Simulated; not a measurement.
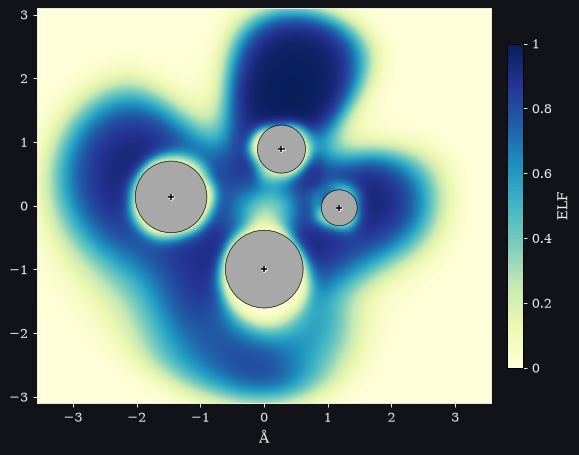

The electron localisation function on a plane through atoms (crosses mark nuclei in the plane; grey discs cover the cores).

Theory: isolated molecule in a Gaussian basis; Kohn-Sham density functional theory, functional PBE0.

Candidates:
A. CBeOS (SMILES [O]1[Be-]2[S+]=[C]12)
B. CH2GaN (SMILES C=[N][Ga])
C. C2H8Si2 (SMILES C[SiH][SiH+]C) (charge +1, doublet)

### Which system is this?

Candidate A: CBeOS on the molecular plane, which holds C, Be, O and S. C–O (1.29 Å): the ELF peaks at about 0.85 between the atoms; a polar covalent bond. Be–O (1.52 Å): the ELF peaks at about 0.90 in the valence shell of O, 0.6 Å from its nucleus, and is about 0.80 at the midpoint.

Cost: 3 timed runs behind this (inputs of 4 to 12 atoms) took 2.1 to 13 s of wall time each, on 1 to 2 threads of Arm Neoverse V1 or Arm Neoverse V2. The hosts were shared, and the program was a development build.
